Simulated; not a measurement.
# SnSe: the cost of one run

The runs shown are made with an electronic-structure code. PAW datasets, plane waves. The calculation is spin-unpolarised, and the structure need not be a phase that has been made.

### Step 1. Starting point

The unstrained cell was relaxed with r2SCAN; in each strained cell the atoms were relaxed again with r2SCAN. Names of k-points are those of the unstrained zone, where strain can split equivalent points. First state: +2.0 % equal strain in all in-plane directions.

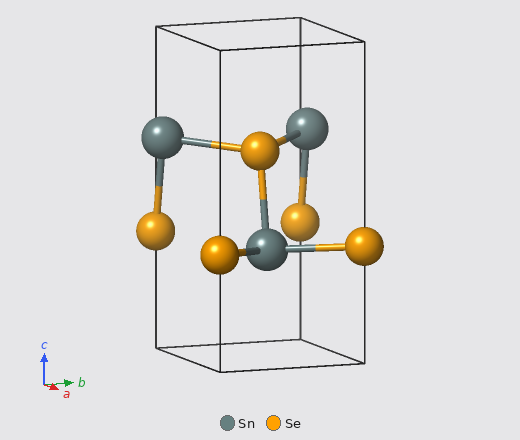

View slightly off an axis; tin teal, selenium orange. The vacuum above and below the sheet is cut short.

As a file:

```
Sn Se
1.0
     4.69782    0.00000    0.00000
     0.00000    4.24438    0.00000
     0.00000    0.00000   28.96767
Sn Se
2 2
Direct
  0.10480 0.00000 0.37761
  0.60480 0.50000 0.27829
  0.49520 0.50000 0.36963
  0.99520 0.00000 0.28627
```
The sheet repeats along a and b alone.

From earlier runs on the unstrained cell: PBE 1.19 eV, r2SCAN 1.48 eV, HSE06 1.70 eV, r2SCAN+SOC 1.40 eV; a = 4.606 Å, b = 4.161 Å.

### Step 2. +2.0 % equal strain in all in-plane directions: PBE

Input file input.yaml:

```yaml
crystal:
  lattice:
    - [4.697822709, 0.0, 0.0]
    - [0.0, 4.2443780277, 0.0]
    - [0.0, 0.0, 28.9676653036]
  atoms:
    - { symbol: Sn, position: [0.1047966509, 0.0, 0.3776127482] }
    - { symbol: Se, position: [0.4952033491, 0.5, 0.3696296917] }
    - { symbol: Sn, position: [0.6047966509, 0.5, 0.2782909914] }
    - { symbol: Se, position: [-0.0047966509, 0.0, 0.2862740479] }
  periodic: [true, true, false]
kpoints:
  mp_grid: { grid: [6, 6, 1] }
  band_path:
    path:
      - [0.0, 0.0, 0.0]
      - [0.5, 0.0, 0.0]
      - [0.5, 0.5, 0.0]
      - [0.0, 0.5, 0.0]
      - [0.4, 0.0, 0.0]
      - [0.385417, 0.0, 0.0]
      - [0.395833, 0.0, 0.0]
    npoints: 1
hamiltonian:
  xc: pbe
scf:
  occupations: { method: fermi_dirac, width: 0.02 }
  n_extra_bands: 5
output:
  forces: true
  stress: true
  eigenvalues: true
```

The run is started by

```
$ dft run input.yaml --threads 2 --pin off --max-ram 20275MiB --backend cpu --events-out ev --progress --plain --runs-dir out
```

**Question.** How long does this run take on 2 threads of AMD EPYC 7R13 (Zen 3), shared host, and how much memory does it need?

About 12 s, with a peak of 0.97 GiB.
